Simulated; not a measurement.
Run report: Ga3As2P, single-point calculation

The run: single-point calculation of Ga3As2P (I-4m2, 6 atoms in the cell). Method and program: DFT PBE, scalar-relativistic, plane waves, PAW, no spin polarisation.

The structure was made by a generator, so it may or may not be a known phase.

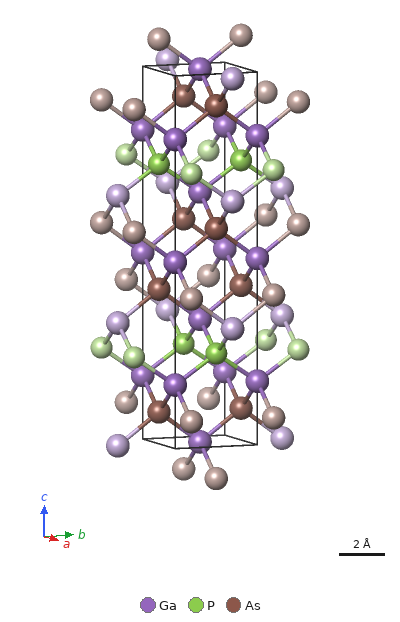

*The structure (ball-and-stick view of the cell 2 times as large as that of the calculation, set on its symmetry axes, seen slightly off an axis; neighbours outside the cell are drawn fainter). An atom can appear more than once, as a periodic image.*

Near neighbours in the periodic cell (some may lie outside the picture): Ga has 2 As at 2.47 Å and 2 P at 2.41 Å; Ga has 4 As at 2.47 Å; P has 4 Ga at 2.41 Å; As has 4 Ga at 2.47 Å.

## The input
```yaml
crystal:
  lattice:
    - [-2.0016101, 2.0016101, 8.5041403]
    - [2.0016101, -2.0016101, 8.5041403]
    - [2.0016101, 2.0016101, -8.5041403]
  atoms:
    - { symbol: Ga, position: [0.829277, 0.829277, 0.0] }
    - { symbol: Ga, position: [0.5, 0.5, 0.0] }
    - { symbol: Ga, position: [0.170723, 0.170723, 0.0] }
    - { symbol: P, position: [0.75, 0.25, 0.5] }
    - { symbol: As, position: [0.414677, 0.914677, 0.5] }
    - { symbol: As, position: [0.085323, 0.585323, 0.5] }
basis:
  ecutwfc: 420
kpoints:
  mp_grid: { grid: [12, 12, 12] }
hamiltonian:
  xc: pbe
scf:
  occupations: { method: gaussian, width: 0.02 }
output:
  forces: false
  stress: false
  eigenvalues: true
  eigenstates:
    kpoints:
      - [0.0, 0.0, 0.0]
      - [-0.006371323, 0.006371323, 0.006371323]
      - [0.006371323, -0.006371323, -0.006371323]
      - [0.006371323, -0.006371323, 0.006371323]
      - [-0.006371323, 0.006371323, -0.006371323]
      - [0.027069519, 0.027069519, -0.027069519]
      - [-0.027069519, -0.027069519, 0.027069519]
      - [0.0, 0.0, 0.009010411]
      - [0.0, 0.0, -0.009010411]
      - [0.014635835, 0.023646246, -0.014635835]
      - [-0.014635835, -0.023646246, 0.014635835]
      - [0.023646246, 0.014635835, -0.014635835]
      - [-0.023646246, -0.014635835, 0.014635835]
      - [0.015628594, 0.015628594, -0.008271624]
      - [-0.015628594, -0.015628594, 0.008271624]
      - [0.0, 0.0, 0.0]
      - [-0.006371323, 0.006371323, 0.006371323]
      - [0.006371323, -0.006371323, -0.006371323]
      - [0.006371323, -0.006371323, 0.006371323]
      - [-0.006371323, 0.006371323, -0.006371323]
      - [0.027069519, 0.027069519, -0.027069519]
      - [-0.027069519, -0.027069519, 0.027069519]
      - [0.0, 0.0, 0.009010411]
      - [0.0, 0.0, -0.009010411]
      - [0.014635835, 0.023646246, -0.014635835]
      - [-0.014635835, -0.023646246, 0.014635835]
      - [0.023646246, 0.014635835, -0.014635835]
      - [-0.023646246, -0.014635835, 0.014635835]
      - [0.015628594, 0.015628594, -0.008271624]
      - [-0.015628594, -0.015628594, 0.008271624]
    e_range: [-2.08184, 2.08184]
checkpoint:
  read: start.run
  write: ck
  compress: false
  write_wavefunctions: false
  write_every: 100000
```

Run on 4 threads of Arm Neoverse V2, 24 GiB of memory available, shared host.

Launched with:
```bash
dft run input.yaml --threads 4 --pin off --max-ram 8192MiB --backend cpu --events-out ev --progress --plain --runs-dir out
```

## Output
```
Warning: checkpoint.read: basis.xc_grid differs: saved 2, current 1 (points along each axis for each point of the dense box; where the key is left out runs that use forces, runs that use the stress, dielectric runs by a finite field, finite-displacement phonons, runs of phonons.displacement_patterns under a GGA or a meta-GGA, phonons by method: dfpt, dielectric runs by the response, runs on support functions, runs on PAW files under a meta-GGA or a hybrid on one, runs at kind: all_electron or under a hybrid on a GGA, runs under a text's formulas of a gradient, and runs on PAW files that evaluate rPW86 or Becke's exchange or LYP's correlation can take a finer level, which can go by the root key accuracy; a number is taken as typed: the saved number, typed, holds this deck to the state's level, where the deck is accepted there); the SCF iterates at this deck's level from the saved density; a trajectory continued from that state goes on on another energy surface; basis.xc_grid: 2, typed and accepted, keeps it on the saved one
Warning: checkpoint.read: basis.fft_grid_basis: the saved state records [[1, -1, 0], [0, 1, 0], [1, 0, 1]]; without it this run's FFT boxes would lie on [[1, 0, 1], [0, 1, 1], [0, 0, 1]]; this run lays them on the saved basis, on which the saved density and orbitals are stored
Engine: dft, aarch64-unknown-linux-gnu
Pseudopotentials: kind: paw
Pseudopotential: Ga, paw, valence charge 13, recommended cutoff 420 eV (normal), Ga.paw
Pseudopotential: P, paw, valence charge 5, recommended cutoff 420 eV (normal), P.paw
Pseudopotential: As, paw, valence charge 15, recommended cutoff 420 eV (normal), As.paw
Functional definition: PBE
  parameter kappa = 0.804
  parameter beta = 0.06672455060314922
  exchange = pbe_x(kappa = kappa, mu = beta*pi^2/3)
  correlation = pbe_c(beta = beta)
Crystal: 6 atoms, lattice volume = 136.285 Å³
Basis set: ecut = 420 eV, 2625 PW (Γ), FFT grids on a1−a2, a2, a1+a3
Bands: 45, of which v1, the nominal top of the filled ones, is band 37 counted from 1 (36 counted from 0)
Symmetry: 8 space group operations
Space group: I-4m2 (ITA 119), of the structure as read, at distance tolerance 5.1e-5 Å
k-points: 163 of 1728 (time reversal used)
Non-local potential: Ga, projectors of the file, l = 0: 2, l = 1: 2, l = 2: 3, l = 3: 1
Non-local potential: P, projectors of the file, l = 0: 2, l = 1: 2, l = 2: 2
Non-local potential: As, projectors of the file, l = 0: 2, l = 1: 2, l = 2: 3, l = 3: 1
PAW form: soft (Blöchl's): semilocal exchange-correlation on the pseudo side does not see the compensation charge
PAW one-centre angular grid: Ga, 590 points (default); XC on 64 Gauss nodes
PAW one-centre angular grid: P, 110 points (default); XC on 64 Gauss nodes
PAW one-centre angular grid: As, 590 points (default); XC on 64 Gauss nodes
Initial density: read from a saved state, or passed on in memory by an earlier SCF of this step, an earlier step, the calling program or the single point that the run made first
Initial wavefunctions: pseudopotential atomic-orbital guess
Functional: x = pbe(κ = 0.804, μ = 0.2195149727645171), c = pbe(β = 0.06672455060314922)
iter 1 solved again at ethr=3.71e-7 eV; its pass at ethr=3.10e-3 eV (dr2=2.74e-4 eV) is discarded
SCF iter   1: F=—  HF=-21819.234594 eV  |F-HF|=—  |Δ(HF+E_count)|=         —  Δρ=6.39e-6  dr2=4.69e-8  ethr=3.71e-7  ⟨swp⟩=3.6  Hψ=46931  notcnv=0
eigensolver tolerance schedule: the retry pair's looser diagonalisation over-reported the residual by 5848.49 of it (diagonalisation noise at 2.33 of the residual, at the tolerance the schedule requests for it); recorded, not acted on — ethr = c·dr2/N_el stays at c = 1.0e-1
preconditioner: auto → Resta (q_TF=auto, 2.464 Å⁻¹)  ε∞=3.7  [insulator: Δε(μ)=0.582 eV  Ē_g=14.236 eV  σ=0.020 eV  W_gap=1.00  n_scr=42 (ndim 8)  ℏωp=23.4 eV  f_vac=0.058  D(μ)=0.00/eV (n_scr^D=0)  ε∞_Penn≈3.7]
SCF iter   2: F=—  HF=-21819.234594 eV  |F-HF|=—  |Δ(HF+E_count)|=   1.42e-7  Δρ=2.16e-6  dr2=5.98e-9  ethr=6.34e-11  ⟨swp⟩=6.8  Hψ=28602  notcnv=0
SCF iter   3: F=-21819.234594 eV  HF=-21819.234594 eV  |F-HF|=4.13e-9  |Δ(HF+E_count)|=  4.22e-10  Δρ=9.32e-7  dr2=1.27e-9  ethr=8.09e-12  ⟨swp⟩=1.0  Hψ=19712  notcnv=0
SCF 1 converged in 3 iterations: F = -21819.234594 eV  dr2 = 1.27e-9
  greatest PAW one-centre occupation: 0.999 electrons in one spin orbital (limit 2), on the As atom at site 4 (counted from 0), in its partial waves of l = 2
NSCF: frozen V_eff on 30 k-points
SCF converged after 3 iterations
Free energy (F): -21819.234594 eV
Harris-Foulkes:  -21819.234594 eV  (|F-HF|=4.13e-9)
Internal energy: -21819.234594 eV  (E = F + TS)
E sigma→0 (E₀):  -21819.234594 eV
Fermi energy:    7.628827 eV
--- Per-component energies (eV) ---
  E_band       = -718.992405
  E_kinetic    = 621.630872
  E_local      = -10541.877910  (includes V_loc(G=0)·N_el)
  E_nonlocal   = -32.761075
  E_hartree    = 5202.409027
  E_xc         = -425.914222
  E_vxc        = -391.601201  (∫ρ·V_xc dr)
  E_paw        = -10207.450109  (= ΣΔE_a)
  E_vpaw       = -779.200931  (= ΣTr[D̂ρ^β])
  E_aug_tail   = -0.000356  (compensation charges beyond the density's cutoff)
  E_ewald      = -6435.270822
  E_smearing   = -0.000000  (= −TS)
  E_closure    = -0.000000  (closes the sum)
  Σ components = -21819.234594   (vs F -21819.234594, Δ=0.00e0)
--- Band table (eV; the first three rows and the last of 163) ---
  k-point 0: bands = ["-27.6676", "-27.6676", "-27.6661", "-27.6661", "-27.6653", "-27.6649", "-27.6599", "-27.6598", "-27.6560", "-27.6556", "-7.4192", "-7.3980", "-7.3368", "-7.3368", "-7.3264", "-7.3049", "-7.3049", "-7.2867", "-7.2752", "-7.2752", "-7.2737", "-7.2623", "-7.2515", "-7.2374", "-7.2288", "-5.0515", "-3.6330", "-3.3917", "2.1130", "2.1676", "4.9986", "4.9986", "5.3942", "5.3942", "7.2930", "7.3377", "7.3377", "7.9195", "8.8634", "9.0765", "10.0377", "10.0597", "11.0913", "11.0913", "11.1569"]
  k-point 1: bands = ["-27.6677", "-27.6676", "-27.6662", "-27.6662", "-27.6651", "-27.6648", "-27.6599", "-27.6597", "-27.6560", "-27.6556", "-7.4171", "-7.3974", "-7.3444", "-7.3344", "-7.3235", "-7.3083", "-7.3053", "-7.2849", "-7.2786", "-7.2773", "-7.2715", "-7.2626", "-7.2520", "-7.2363", "-7.2297", "-4.9453", "-3.5673", "-3.3247", "1.9919", "2.0382", "4.7339", "4.8823", "5.2104", "5.3674", "6.1679", "6.9897", "7.0275", "9.0419", "9.3934", "9.6434", "10.4020", "10.4298", "10.7656", "11.5266", "11.5951"]
  k-point 2: bands = ["-27.6679", "-27.6675", "-27.6664", "-27.6662", "-27.6647", "-27.6644", "-27.6597", "-27.6596", "-27.6561", "-27.6558", "-7.4129", "-7.3973", "-7.3640", "-7.3277", "-7.3156", "-7.3147", "-7.3046", "-7.2845", "-7.2832", "-7.2762", "-7.2697", "-7.2634", "-7.2543", "-7.2335", "-7.2325", "-4.6351", "-3.3860", "-3.1396", "1.6860", "1.7211", "4.1656", "4.3146", "4.7110", "5.3572", "5.4458", "6.3551", "6.3864", "9.8467", "10.4142", "10.4913", "10.9154", "11.1573", "11.3444", "12.3194", "12.4855"]
  k-point 162: bands = ["-27.6676", "-27.6676", "-27.6662", "-27.6662", "-27.6653", "-27.6649", "-27.6600", "-27.6598", "-27.6560", "-27.6556", "-7.4310", "-7.3681", "-7.3465", "-7.3331", "-7.3331", "-7.3120", "-7.3120", "-7.2887", "-7.2719", "-7.2719", "-7.2713", "-7.2619", "-7.2521", "-7.2374", "-7.2286", "-4.6880", "-4.5781", "-2.5681", "0.7029", "4.6409", "4.7312", "4.7312", "4.8028", "6.2442", "6.2442", "6.5324", "6.5324", "8.9155", "8.9485", "9.7611", "10.0688", "10.4464", "10.5043", "12.4997", "12.4997"]
```

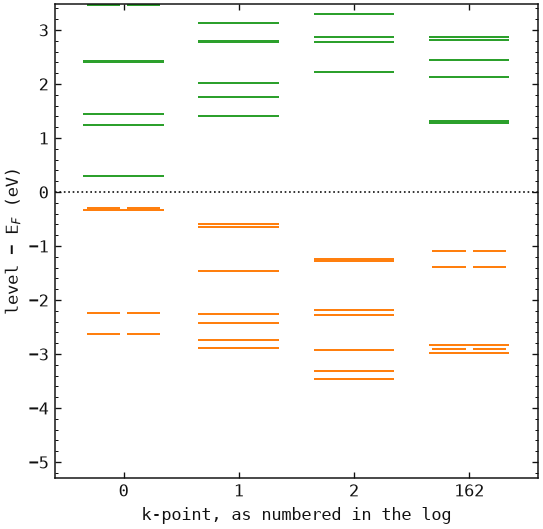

*Kohn–Sham levels near the Fermi level (dotted) at the few k-points that the log prints; levels within 0.02 eV of each other stand side by side.*

Among these points the highest filled and lowest empty levels are 0.58 eV apart, which is the gap on the mesh.

## Key numbers

| quantity | value |
| --- | --- |
| outcome | converged |
| space group (tolerance 0.01 Å) | I-4m2 (119) |
| electrons treated | 74 |
| free energy | −21819.2346 eV |
| Fermi energy | 7.629 eV |
| gap on the k-point mesh | 0.58 eV |
| wall time | 31 s (CPU time 2 min) |
| peak memory | 0.92 GiB |
